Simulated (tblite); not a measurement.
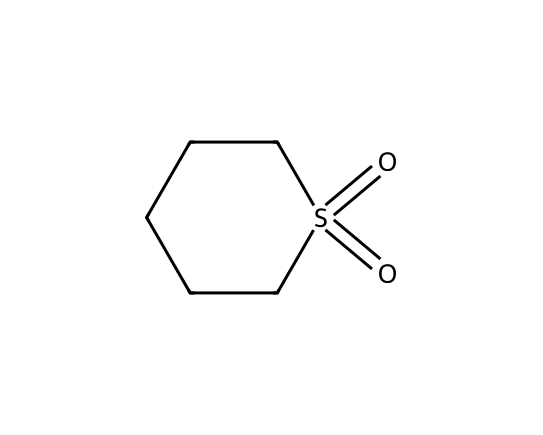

The picture comes from a calculation with tblite.

Skeletal drawing of a molecule.

Q: Transcribe the drawing into SMILES.

A: O=S1(=O)CCCCC1

Q: Give the formula, hydrogens included.

A: C5H10O2S.

Q: An optimisation with GFN2-xTB gave a structure of which point group?

A: Cs.
